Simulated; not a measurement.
# Zr4CN3: a trial structure relaxed, part 2 of 3

Aim: relax Zr4CN3 from this start, BaMg4Si3 type (P4/mmm, No. 123), and see where it ends.

DFT PBE, scalar-relativistic, plane waves, PAW. The steps go on from the part before.

### 3 A loose first relaxation

File input.yaml:

```yaml
crystal:
  lattice:
    - [3.8331889134, 0.0, 0.0]
    - [0.0, 3.8331889134, 0.0]
    - [0.0, 0.0, 7.160993709]
  atoms:
    - { symbol: Zr, position: [0.0, 0.5, 0.3176] }
    - { symbol: Zr, position: [0.5, 0.0, 0.3176] }
    - { symbol: Zr, position: [0.0, 0.5, 0.6824] }
    - { symbol: Zr, position: [0.5, 0.0, 0.6824] }
    - { symbol: C, position: [0.0, 0.0, 0.0] }
    - { symbol: "N", position: [0.0, 0.0, 0.5] }
    - { symbol: "N", position: [0.5, 0.5, 0.1427] }
    - { symbol: "N", position: [0.5, 0.5, 0.8573] }
basis:
  ecutwfc: 420
kpoints:
  mp_grid: { grid: [4, 4, 4] }
hamiltonian:
  xc: pbe
scf:
  occupations: { method: gaussian, width: 0.1 }
  lower_state_search: "off"
output:
  forces: true
  stress: true
  eigenvalues: true
relax:
  adjacent_minimum: "off"
  f_tol: 0.04
  max_steps: 70
  cell: { stress_tol: 0.4 }
```

Run with:

```console
dft run input.yaml --threads 1 --pin off --max-ram 2560MiB --backend cpu --events-out ev --progress --plain --runs-dir out
```

Standard output:

```text
Warning: RAYON_NUM_THREADS=1 ignored (pool sized by the plan → 1); use --threads N
Engine: dft, aarch64-unknown-linux-gnu
Pseudopotentials: kind: paw
Pseudopotential: Zr, paw, valence charge 12, recommended cutoff 420 eV (normal), Zr.paw
Pseudopotential: C, paw, valence charge 4, recommended cutoff 420 eV (normal), C.paw
Pseudopotential: N, paw, valence charge 5, recommended cutoff 420 eV (normal), N.paw
Functional definition: PBE
  parameter kappa = 0.804
  parameter beta = 0.06672455060314922
  exchange = pbe_x(kappa = kappa, mu = beta*pi^2/3)
  correlation = pbe_c(beta = beta)
Crystal: 8 atoms, lattice volume = 105.219 Å³
Basis set: ecut = 420 eV, 2047 PW (Γ), exchange–correlation on 54×54×96 points (8 copies of the dense FFT grid, shifted against one another)
Bands: 42, of which v1, the nominal top of the filled ones, is band 34 counted from 1 (33 counted from 0)
Symmetry: 16 space group operations
Space group: P4/mmm (ITA 123), of the structure as read, at distance tolerance 4.7e-5 Å
k-points: 18 of 64
Non-local potential: Zr, projectors of the file, l = 0: 3, l = 1: 2, l = 2: 2, l = 3: 2
Non-local potential: C, projectors of the file, l = 0: 2, l = 1: 2, l = 2: 1
Non-local potential: N, projectors of the file, l = 0: 2, l = 1: 2, l = 2: 1
PAW form: soft (Blöchl's): semilocal exchange-correlation on the pseudo side does not see the compensation charge
PAW one-centre angular grid: Zr, 590 points (default); XC on 64 Gauss nodes
PAW one-centre angular grid: C, 110 points (default); XC on 64 Gauss nodes
PAW one-centre angular grid: N, 110 points (default); XC on 64 Gauss nodes
Initial density: superposition of atomic densities (neutral atoms: chi_scale 0, normalization atom), corrected by the library's trained network
Initial wavefunctions: pseudopotential atomic-orbital guess
Functional: x = pbe(κ = 0.804, μ = 0.2195149727645171), c = pbe(β = 0.06672455060314922)
SCF iter   1: F=—  HF=-18133.176954 eV  |F-HF|=—  |Δ(HF+E_count)|=         —  Δρ=1.23e-2  dr2=4.39e-1  ethr=1.77e-3  ⟨swp⟩=5.3  Hψ=2969  notcnv=0
preconditioner: auto → Kerker (q_TF=auto, 2.531 Å⁻¹)  [metal: Δε(μ)=0.012 eV  Ē_g=7.219 eV  σ=0.100 eV  W_gap=0.06  n_scr=36 (ndim 8)  ℏωp=21.4 eV  f_vac=0.000  D(μ)=6.17/eV (n_scr^D=54)]
SCF iter   2: F=—  HF=-18133.141530 eV  |F-HF|=—  |Δ(HF+E_count)|=   3.54e-2  Δρ=5.77e-3  dr2=1.05e-1  ethr=6.56e-4  ⟨swp⟩=1.1  Hψ=902  notcnv=0
SCF iter   3: F=—  HF=-18133.127992 eV  |F-HF|=—  |Δ(HF+E_count)|=   1.35e-2  Δρ=1.57e-3  dr2=6.74e-3  ethr=1.57e-4  ⟨swp⟩=2.1  Hψ=852  notcnv=0
SCF iter   4: F=—  HF=-18133.126867 eV  |F-HF|=—  |Δ(HF+E_count)|=   1.13e-3  Δρ=4.09e-4  dr2=2.87e-4  ethr=1.01e-5  ⟨swp⟩=2.0  Hψ=938  notcnv=0
SCF iter   5: F=—  HF=-18133.126844 eV  |F-HF|=—  |Δ(HF+E_count)|=   2.26e-5  Δρ=1.49e-4  dr2=3.32e-5  ethr=4.28e-7  ⟨swp⟩=2.0  Hψ=965  notcnv=0
SCF iter   6: F=—  HF=-18133.126746 eV  |F-HF|=—  |Δ(HF+E_count)|=   9.83e-5  Δρ=4.37e-5  dr2=4.50e-6  ethr=4.95e-8  ⟨swp⟩=2.0  Hψ=1022  notcnv=0
SCF iter   7: F=—  HF=-18133.126746 eV  |F-HF|=—  |Δ(HF+E_count)|=   1.44e-7  Δρ=1.99e-5  dr2=5.11e-7  ethr=6.71e-9  ⟨swp⟩=2.0  Hψ=1000  notcnv=0  defer=2
SCF iter   8: F=-18133.126746 eV  HF=-18133.126746 eV  |F-HF|=3.71e-9  |Δ(HF+E_count)|=   3.11e-8  Δρ=4.33e-6  dr2=3.07e-8  ethr=1.49e-10  ⟨swp⟩=9.6  Hψ=2889  notcnv=0
SCF 1 converged in 8 iterations: F = -18133.126746 eV  dr2 = 3.07e-8
relax step   1: F+E_penalty+E_count = -18133.12674610 eV  Δ(F+E_penalty+E_count) = +0.000e0 eV  max|allowed force component| = 5.614e0 eV/Å  Δτ_max = 0.0000 Å  P = +13.918 GPa  Ω = 105.219 Å³  (8 SCF iters, dr2 threshold 1.00e-7 eV, accepted)
Crystal: 8 atoms, lattice volume = 109.672 Å³
Basis set: ecut = 420 eV, 2135 PW (Γ), exchange–correlation on 54×54×96 points (8 copies of the dense FFT grid, shifted against one another)
Initial density: handed on by an earlier stage of this run
Initial wavefunctions: those handed on with the density
SCF iter   1: F=—  HF=-18142.466897 eV  |F-HF|=—  |Δ(HF+E_count)|=         —  Δρ=1.03e-1  dr2=4.49e1  ethr=3.10e-3  ⟨swp⟩=7.9  Hψ=3358  notcnv=0  defer=1
preconditioner: auto → Kerker (q_TF=auto, 2.513 Å⁻¹)  [metal: Δε(μ)=0.101 eV  Ē_g=7.750 eV  σ=0.100 eV  W_gap=0.48  n_scr=36 (ndim 8)  ℏωp=21.0 eV  f_vac=0.000  D(μ)=3.04/eV (n_scr^D=16)]
SCF iter   2: F=—  HF=-18138.411341 eV  |F-HF|=—  |Δ(HF+E_count)|=    4.06e0  Δρ=3.98e-2  dr2=3.07e0  ethr=3.10e-3  ⟨swp⟩=3.1  Hψ=1414  notcnv=0  defer=44
SCF iter   3: F=—  HF=-18137.950345 eV  |F-HF|=—  |Δ(HF+E_count)|=   4.61e-1  Δρ=2.21e-2  dr2=1.68e0  ethr=3.10e-3  ⟨swp⟩=2.1  Hψ=960  notcnv=0  defer=38
SCF iter   4: F=—  HF=-18137.518109 eV  |F-HF|=—  |Δ(HF+E_count)|=   4.32e-1  Δρ=5.90e-3  dr2=4.66e-2  ethr=2.51e-3  ⟨swp⟩=2.7  Hψ=1116  notcnv=0  defer=38
SCF iter   5: F=—  HF=-18137.515072 eV  |F-HF|=—  |Δ(HF+E_count)|=   3.04e-3  Δρ=2.00e-3  dr2=1.28e-2  ethr=6.95e-5  ⟨swp⟩=2.1  Hψ=1092  notcnv=0  defer=36
SCF iter   6: F=—  HF=-18137.513966 eV  |F-HF|=—  |Δ(HF+E_count)|=   1.11e-3  Δρ=6.74e-4  dr2=6.33e-4  ethr=1.91e-5  ⟨swp⟩=2.1  Hψ=1001  notcnv=0  defer=36
SCF iter   7: F=—  HF=-18137.514038 eV  |F-HF|=—  |Δ(HF+E_count)|=   7.20e-5  Δρ=1.93e-4  dr2=7.18e-5  ethr=9.45e-7  ⟨swp⟩=2.0  Hψ=1005  notcnv=0  defer=36
SCF iter   8: F=—  HF=-18137.514047 eV  |F-HF|=—  |Δ(HF+E_count)|=   9.62e-6  Δρ=7.48e-5  dr2=1.81e-5  ethr=1.07e-7  ⟨swp⟩=2.0  Hψ=967  notcnv=0  defer=36
SCF iter   9: F=-18137.514046 eV  HF=-18137.514046 eV  |F-HF|=4.77e-8  |Δ(HF+E_count)|=   8.84e-7  Δρ=1.28e-5  dr2=2.20e-7  ethr=1.19e-9  ⟨swp⟩=10.3  Hψ=3610  notcnv=0
the search or the solves at the SCF's close seem to have found levels that the self-consistency loop had missed (the run counts 3). By its estimate they hold under 1e-12 electrons; where the run keeps them, the occupations were computed again with them
SCF 2 converged in 9 iterations: F = -18137.514046 eV  dr2 = 2.20e-7
relax step   2: F+E_penalty+E_count = -18137.51404633 eV  Δ(F+E_penalty+E_count) = -4.387e0 eV  max|allowed force component| = 2.966e0 eV/Å  Δτ_max = 0.1975 Å  P = -0.176 GPa  Ω = 109.672 Å³  energy of the carried Pulay correction = -8.334e-3 eV  (9 SCF iters, dr2 threshold 8.00e-7 eV, accepted)
Crystal: 8 atoms, lattice volume = 109.826 Å³
Basis set: ecut = 420 eV, 2127 PW (Γ), exchange–correlation on 54×54×96 points (8 copies of the dense FFT grid, shifted against one another)
SCF iter   1: F=—  HF=-18141.455555 eV  |F-HF|=—  |Δ(HF+E_count)|=         —  Δρ=5.34e-2  dr2=1.05e1  ethr=3.10e-3  ⟨swp⟩=7.9  Hψ=3357  notcnv=0
preconditioner: auto → Kerker (q_TF=auto, 2.513 Å⁻¹)  [metal: Δε(μ)=0.100 eV  Ē_g=7.546 eV  σ=0.100 eV  W_gap=0.49  n_scr=36 (ndim 8)  ℏωp=21.0 eV  f_vac=0.000  D(μ)=4.91/eV (n_scr^D=38)]
SCF iter   2: F=—  HF=-18140.328284 eV  |F-HF|=—  |Δ(HF+E_count)|=    1.13e0  Δρ=1.81e-2  dr2=9.06e-1  ethr=3.10e-3  ⟨swp⟩=2.1  Hψ=1298  notcnv=0  defer=44
SCF iter   3: F=—  HF=-18140.215132 eV  |F-HF|=—  |Δ(HF+E_count)|=   1.13e-1  Δρ=9.63e-3  dr2=5.15e-1  ethr=1.35e-3  ⟨swp⟩=2.0  Hψ=900  notcnv=0  defer=39
SCF iter   4: F=—  HF=-18140.126360 eV  |F-HF|=—  |Δ(HF+E_count)|=   8.88e-2  Δρ=5.48e-3  dr2=5.46e-2  ethr=7.69e-4  ⟨swp⟩=2.0  Hψ=984  notcnv=0  defer=39
SCF iter   5: F=—  HF=-18140.118304 eV  |F-HF|=—  |Δ(HF+E_count)|=   8.06e-3  Δρ=2.72e-3  dr2=3.38e-2  ethr=8.14e-5  ⟨swp⟩=2.2  Hψ=1134  notcnv=0  defer=33
SCF iter   6: F=—  HF=-18140.114936 eV  |F-HF|=—  |Δ(HF+E_count)|=   3.37e-3  Δρ=5.09e-4  dr2=7.71e-4  ethr=5.04e-5  ⟨swp⟩=2.0  Hψ=819  notcnv=0  defer=32
SCF iter   7: F=—  HF=-18140.114970 eV  |F-HF|=—  |Δ(HF+E_count)|=   3.34e-5  Δρ=2.45e-4  dr2=1.37e-4  ethr=1.15e-6  ⟨swp⟩=2.0  Hψ=962  notcnv=0  defer=32
SCF iter   8: F=—  HF=-18140.114962 eV  |F-HF|=—  |Δ(HF+E_count)|=   7.83e-6  Δρ=5.16e-5  dr2=7.01e-6  ethr=2.05e-7  ⟨swp⟩=2.0  Hψ=927  notcnv=0  defer=32
SCF iter   9: F=-18140.114961 eV  HF=-18140.114961 eV  |F-HF|=3.10e-7  |Δ(HF+E_count)|=   5.34e-7  Δρ=1.37e-5  dr2=4.40e-7  ethr=1.19e-9  ⟨swp⟩=8.9  Hψ=3235  notcnv=0
the search or the solves at the SCF's close seem to have found levels that the self-consistency loop had missed (the run counts 2). By its estimate they hold under 1e-12 electrons; where the run keeps them, the occupations were computed again with them
SCF 3 converged in 9 iterations: F = -18140.114961 eV  dr2 = 4.40e-7
relax step   3: F+E_penalty+E_count = -18140.11496112 eV  Δ(F+E_penalty+E_count) = -2.601e0 eV  max|allowed force component| = 2.735e0 eV/Å  Δτ_max = 0.1140 Å  P = -2.062 GPa  Ω = 109.826 Å³  energy of the carried Pulay correction = -8.618e-3 eV  (9 SCF iters, dr2 threshold 8.00e-7 eV, accepted)
[... from here on, the SCF cycles and remarks between the steps are left out ...]
relax step   4: F+E_penalty+E_count = -18142.12326017 eV  Δ(F+E_penalty+E_count) = -2.008e0 eV  max|allowed force component| = 2.057e0 eV/Å  Δτ_max = 0.1791 Å  P = -3.567 GPa  Ω = 110.670 Å³  energy of the carried Pulay correction = -1.016e-2 eV  (9 SCF iters, dr2 threshold 8.00e-7 eV, accepted)
relax step   5: F+E_penalty+E_count = -18142.60281472 eV  Δ(F+E_penalty+E_count) = -4.796e-1 eV  max|allowed force component| = 5.766e-1 eV/Å  Δτ_max = 0.2000 Å  P = +0.754 GPa  Ω = 110.709 Å³  energy of the carried Pulay correction = -1.023e-2 eV  (8 SCF iters, dr2 threshold 8.00e-7 eV, accepted)
relax step   6: F+E_penalty+E_count = -18142.73945676 eV  Δ(F+E_penalty+E_count) = -1.366e-1 eV  max|allowed force component| = 4.902e-1 eV/Å  Δτ_max = 0.1013 Å  P = +0.017 GPa  Ω = 110.939 Å³  energy of the carried Pulay correction = -1.064e-2 eV  (7 SCF iters, dr2 threshold 8.00e-7 eV, accepted)
relax step   7: F+E_penalty+E_count = -18142.85666928 eV  Δ(F+E_penalty+E_count) = -1.172e-1 eV  max|allowed force component| = 4.659e-1 eV/Å  Δτ_max = 0.1790 Å  P = -2.118 GPa  Ω = 111.630 Å³  energy of the carried Pulay correction = -1.189e-2 eV  (6 SCF iters, dr2 threshold 8.00e-7 eV, accepted)
relax step   8: F+E_penalty+E_count = -18142.94165046 eV  Δ(F+E_penalty+E_count) = -8.498e-2 eV  max|allowed force component| = 3.993e-1 eV/Å  Δτ_max = 0.1953 Å  P = -5.352 GPa  Ω = 112.772 Å³  energy of the carried Pulay correction = -1.394e-2 eV  (8 SCF iters, dr2 threshold 8.00e-7 eV, accepted)
relax step   9: F+E_penalty+E_count = -18143.05014739 eV  Δ(F+E_penalty+E_count) = -1.085e-1 eV  max|allowed force component| = 2.871e-2 eV/Å  Δτ_max = 0.0161 Å  P = +0.080 GPa  Ω = 110.545 Å³  energy of the carried Pulay correction = -9.929e-3 eV  (8 SCF iters, dr2 threshold 8.00e-7 eV, accepted)
relax step  10: F+E_penalty+E_count = -18143.12800901 eV  Δ(F+E_penalty+E_count) = -7.786e-2 eV  max|allowed force component| = 3.292e-2 eV/Å  Δτ_max = 0.0000 Å  P = +0.857 GPa  Ω = 110.545 Å³  stress off target by 1.33e0 GPa  SCF on the basis re-selected at this cell (its energy is not comparable with the rows above)  (7 SCF iters)
relax step  11: F+E_penalty+E_count = -18143.12965314 eV  Δ(F+E_penalty+E_count) = -1.644e-3 eV  max|allowed force component| = 7.229e-3 eV/Å  Δτ_max = 0.0078 Å  P = +0.168 GPa  Ω = 110.856 Å³  energy of the carried Pulay correction = -6.262e-4 eV  (6 SCF iters, dr2 threshold 8.00e-7 eV, accepted)
iter 1 solved again at ethr=1.49e-8 eV; its pass at ethr=3.10e-3 eV (dr2=1.00e-5 eV) is discarded
SCF iter   1: F=—  HF=-18143.130173 eV  |F-HF|=—  |Δ(HF+E_count)|=         —  Δρ=2.26e-5  dr2=2.02e-7  ethr=1.49e-8  ⟨swp⟩=3.6  Hψ=5127  notcnv=0
preconditioner: auto → Resta (q_TF=auto, 2.509 Å⁻¹)  ε∞=9.2  [insulator: Δε(μ)=0.110 eV  Ē_g=7.302 eV  σ=0.100 eV  W_gap=0.51  n_scr=36 (ndim 8)  ℏωp=20.9 eV  f_vac=0.000  D(μ)=2.23/eV (n_scr^D=14)  ε∞_Penn≈9.2]
SCF iter   2: F=—  HF=-18143.130291 eV  |F-HF|=—  |Δ(HF+E_count)|=   1.18e-4  Δρ=1.22e-5  dr2=4.91e-8  ethr=3.01e-10  ⟨swp⟩=2.5  Hψ=1388  notcnv=0
SCF iter   3: F=—  HF=-18143.130291 eV  |F-HF|=—  |Δ(HF+E_count)|=   1.21e-7  Δρ=6.00e-6  dr2=1.75e-8  ethr=7.33e-11  ⟨swp⟩=2.0  Hψ=1042  notcnv=0
SCF iter   4: F=-18143.130291 eV  HF=-18143.130291 eV  |F-HF|=6.66e-10  |Δ(HF+E_count)|=   3.24e-8  Δρ=1.38e-6  dr2=2.64e-9  ethr=7.64e-12  ⟨swp⟩=3.6  Hψ=2748  notcnv=0
SCF 12 converged in 4 iterations: F = -18143.130291 eV  dr2 = 2.64e-9
relax step  12: F+E_penalty+E_count = -18143.13029133 eV  Δ(F+E_penalty+E_count) = -6.382e-4 eV  max|allowed force component| = 7.463e-3 eV/Å  Δτ_max = 0.0000 Å  P = +0.166 GPa  Ω = 110.856 Å³  stress off target by 1.70e-1 GPa  SCF on the basis re-selected at this cell (its energy is not comparable with the rows above)  (4 SCF iters)
basis re-selected at this cell: Δ(F+E_penalty+E_count) = -6.382e-4 eV, ΔP = -0.002 GPa vs the last step (what re-selecting the basis moved, of the pressure what is left beyond the Pulay correction that the steps carried, after the strain that the cell walked since its last selection, with what the two solves' SCF thresholds leave and, on support functions, any second-order correction that the steps lacked; it is no measure of the basis error at this ecutwfc). This SCF's stress stands 1.70e-1 GPa from its target on what of the cell is left free (relax.cell.stress_tol is 4.00e-1 GPa) and its largest allowed force component is 7.46e-3 eV/Å (relax.f_tol is 4.00e-2 eV/Å): within both
SCF converged after 4 iterations
Free energy (F): -18143.130291 eV
Harris-Foulkes:  -18143.130291 eV  (|F-HF|=6.66e-10)
Internal energy: -18143.119160 eV  (E = F + TS)
E sigma→0 (E₀):  -18143.124726 eV
Entropy (-TS):   -0.011131 eV (-1.391 meV/atom)
Fermi energy:    14.240849 eV
--- Per-component energies (eV) ---
  E_band       = -270.886445
  E_kinetic    = 1814.594934
  E_local      = -2954.275878  (includes V_loc(G=0)·N_el)
  E_nonlocal   = 477.590013
  E_hartree    = 914.615050
  E_xc         = -878.433021
  E_vxc        = -1057.094328  (∫ρ·V_xc dr)
  E_paw        = -12293.684516  (= ΣΔE_a)
  E_vpaw       = -380.932580  (= ΣTr[D̂ρ^β])
  E_aug_tail   = 0.000387  (compensation charges beyond the density's cutoff)
  E_ewald      = -5223.526130
  E_smearing   = -0.011131  (= −TS)
  E_closure    = -0.000000  (closes the sum)
  Σ components = -18143.130291   (vs F -18143.130291, Δ=0.00e0)
--- Forces (eV/Å), atoms counted from 1 ---
  atom   1  Zr     0.00000000     0.00000000     0.00746343
  atom   2  Zr     0.00000000     0.00000000     0.00746343
  atom   3  Zr     0.00000000     0.00000000    -0.00746343
  atom   4  Zr     0.00000000     0.00000000    -0.00746343
  atom   5  C      0.00000000    -0.00000000     0.00000000
  atom   6  N     -0.00000000    -0.00000000     0.00000000
  atom   7  N      0.00000000     0.00000000     0.00516093
  atom   8  N      0.00000000     0.00000000    -0.00516093
  max |Σ_I F_I| component: 6.94e-18 eV/Å
--- Stress (GPa, compression-positive) ---
        0.164603       0.000000       0.000000
        0.000000       0.164603       0.000000
        0.000000       0.000000       0.169664
  P = ⅓ Tr σ = 0.1663 GPa (1.663 kbar)
--- Band table (eV; the first three rows and the last of 18) ---
  k-point 0: bands = ["-34.8267", "-34.7638", "-34.5820", "-34.5250", "-13.3103", "-13.3103", "-13.2938", "-13.2210", "-13.2210", "-12.9713", "-12.6255", "-12.4114", "-12.3750", "-12.3750", "-12.3166", "-12.3166", "-0.7651", "-0.2361", "0.8027", "4.4904", "8.6923", "9.9256", "9.9256", "10.3918", "11.9629", "11.9629", "12.1423", "12.1811", "12.6265", "12.6265", "12.7878", "12.9169", "12.9169", "13.1662", "13.7775", "14.0156", "15.9341", "15.9341", "16.2900", "16.2900", "16.9247", "18.6024"]
  k-point 1: bands = ["-34.8182", "-34.7725", "-34.5743", "-34.5328", "-13.2978", "-13.2978", "-13.2337", "-13.2337", "-13.2037", "-12.8958", "-12.7249", "-12.4926", "-12.3669", "-12.3669", "-12.3248", "-12.3248", "-0.7144", "-0.2905", "0.8404", "4.3346", "9.2314", "10.1362", "10.1362", "10.5953", "11.6680", "11.6680", "11.7369", "12.2597", "12.6189", "12.6189", "12.6919", "12.7909", "12.7909", "13.0389", "13.7335", "14.3306", "16.0988", "16.0988", "16.6394", "16.6394", "17.3502", "18.0486"]
  k-point 2: bands = ["-34.8027", "-34.7881", "-34.5606", "-34.5467", "-13.2738", "-13.2738", "-13.2580", "-13.2580", "-13.0249", "-12.9129", "-12.7516", "-12.6426", "-12.3520", "-12.3520", "-12.3399", "-12.3399", "-0.6462", "-0.3623", "0.8797", "4.1903", "10.3781", "10.4885", "10.5009", "10.5009", "11.0636", "11.1886", "11.1886", "12.3688", "12.4240", "12.5105", "12.6385", "12.6385", "12.7004", "12.7004", "14.5589", "15.7145", "15.9407", "16.1243", "16.4507", "16.4507", "16.6830", "16.6830"]
  k-point 17: bands = ["-34.6787", "-34.6787", "-34.6644", "-34.6644", "-13.7263", "-13.7196", "-13.3719", "-13.3555", "-12.8766", "-12.8766", "-12.7627", "-12.7627", "-12.2304", "-12.2183", "-12.1892", "-12.1789", "1.0274", "1.6248", "2.0619", "4.6428", "8.4275", "8.4275", "8.6232", "8.6232", "9.8269", "10.0420", "10.9546", "10.9546", "11.1801", "11.2485", "11.2485", "12.0882", "14.7929", "14.7929", "14.8680", "14.8680", "17.4928", "17.5664", "17.7351", "17.8705", "17.8891", "18.0321"]
--- Relaxed structure (10 steps of the walk, 10 accepted, 2 SCFs on fresh bases) ---
  F+E_penalty+E_count = -18143.13029133 eV   max|allowed force component| = 7.463e-3 eV/Å   (the final SCF, on the basis selected at the relaxed cell)
  cell:  # Å, volume = 110.8565 Å³
    - [4.196323279377016, -8.600667379868788e-34, 0.0]
    - [-8.600667379868788e-34, 4.196323279377016, 0.0]
    - [0.0, 0.0, 6.295398917364931]
  atoms:
    - { symbol: Zr, position: [-1.5207381158152247e-34, 0.5, 0.24490800415319378] }
    - { symbol: Zr, position: [0.5, -2.448391433085048e-35, 0.24490800415319378] }
    - { symbol: Zr, position: [1.7449082232281964e-35, 0.5, 0.7550919958468063] }
    - { symbol: Zr, position: [0.5, -9.371598471327528e-36, 0.7550919958468063] }
    - { symbol: C, position: [-3.627814460595706e-35, -1.0156653840653405e-35, 7.267385839747037e-19] }
    - { symbol: N, position: [-1.964294399484339e-34, 9.170428032937785e-35, 0.5] }
    - { symbol: N, position: [0.5, 0.5, 0.2829573699678177] }
    - { symbol: N, position: [0.5, 0.5, 0.7170426300321822] }
```

Run time: 78 s. Hardware: 1 thread of Arm Neoverse V2, shared host; peak memory 0.4 GiB.

Step by step:

| step | energy from step 1 (eV/cell) | largest force component (eV/Å) | pressure (GPa) | volume (Å³) |
| --- | --- | --- | --- | --- |
| 1 | 0.0000 | 5.6137 | 13.92 | 105.22 |
| 2 | -4.3873 | 2.9662 | -0.18 | 109.67 |
| 3 | -6.9882 | 2.7354 | -2.06 | 109.83 |
| 4 | -8.9965 | 2.0573 | -3.57 | 110.67 |
| 5 | -9.4761 | 0.5766 | 0.75 | 110.71 |
| 6 | -9.6127 | 0.4903 | 0.02 | 110.94 |
| 7 | -9.7299 | 0.4659 | -2.12 | 111.63 |
| 8 | -9.8149 | 0.3993 | -5.35 | 112.77 |
| 9 | -9.9234 | 0.0287 | 0.08 | 110.54 |
| 10 | -10.0013 | 0.0329 | 0.86 | 110.54 |
| 11 | -10.0029 | 0.0072 | 0.17 | 110.86 |
| 12 | -10.0035 | 0.0075 | 0.17 | 110.86 |

Step 1 is the start. Steps 10, 12 each repeat the geometry before them on a plane-wave basis chosen anew, so the energy can jump there without any move.

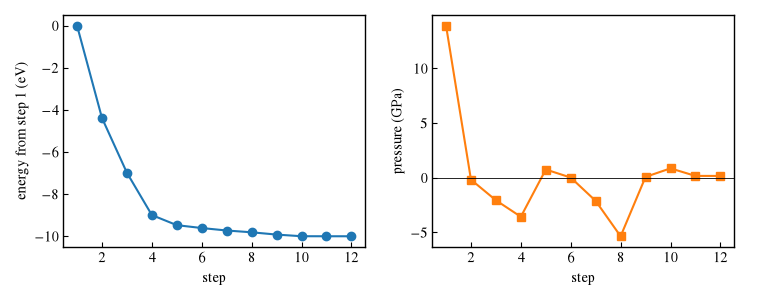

Energy and pressure along the relaxation.

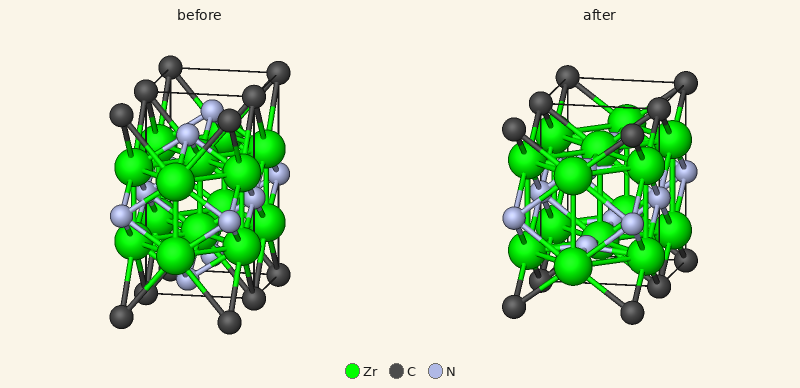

The structure before (left) and after (right) the relaxation, drawn at the same scale.

|  | before | after | change |
| --- | --- | --- | --- |
| a (Å) | 3.833 | 4.196 | +9.5 % |
| b (Å) | 3.833 | 4.196 | +9.5 % |
| c (Å) | 7.161 | 6.295 | -12.1 % |
| volume (Å³/atom) | 13.15 | 13.86 | +5.4 % |
| shortest distance (Å) | 2.044 | 2.112 | +3.3 % |
| space group (0.01 Å) | P4/mmm | P4/mmm | same |

Forces and stress were held to the start's 16 operations: a distortion of lower symmetry was not tested.

(Part 2 of 3 ends here.)
